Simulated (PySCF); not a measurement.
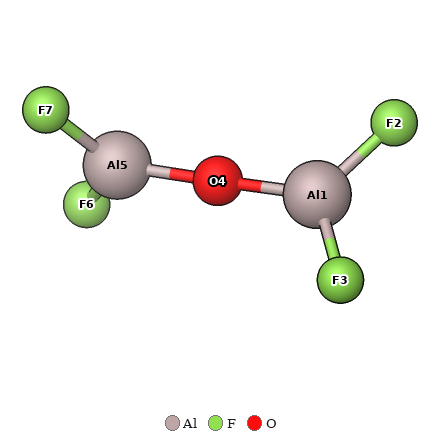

Al₂OF₄, singlet. Vertical core-electron binding energies by ΔSCF (SCAN, pcX-2 on the ionised atom (unc-x2c-TZVPall on a metal), pcseg-1 elsewhere, spin-free X2C; PySCF 2.14.0, at a PBE0-D3(BJ)/def2-SVP geometry (no frequency check)), gas phase, against the vacuum level. One atom of each kind was ionised; within a panel, areas follow the number of like atoms and 2j + 1 (2p levels are split by first-order spin-orbit coupling, an approximation), each panel is scaled alone, Gaussians of 0.6 eV full width. Only the regions named are shown. Lines closer than the width merge in the curve.

Q: Predict the Al 2p, O 1s and Al 1s photoelectron lines.

A:
```csv
level,atoms,binding energy (eV)
Al 2p1/2,"Al1, Al5",83.4
Al 2p3/2,"Al1, Al5",82.9
O 1s,O4,538.7
Al 1s,"Al1, Al5",1569.7
```

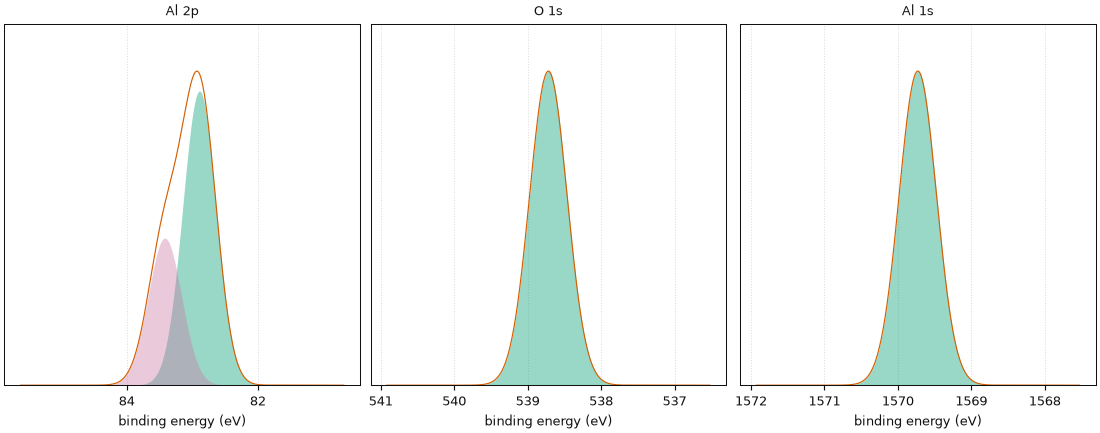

Time and hardware: the PySCF run behind this (7 atoms in its input) took 36 s of wall time on one thread of Intel Xeon at 2.5 GHz, with a peak memory of 0.42 GiB. The host was shared with other jobs, which can slow a run.
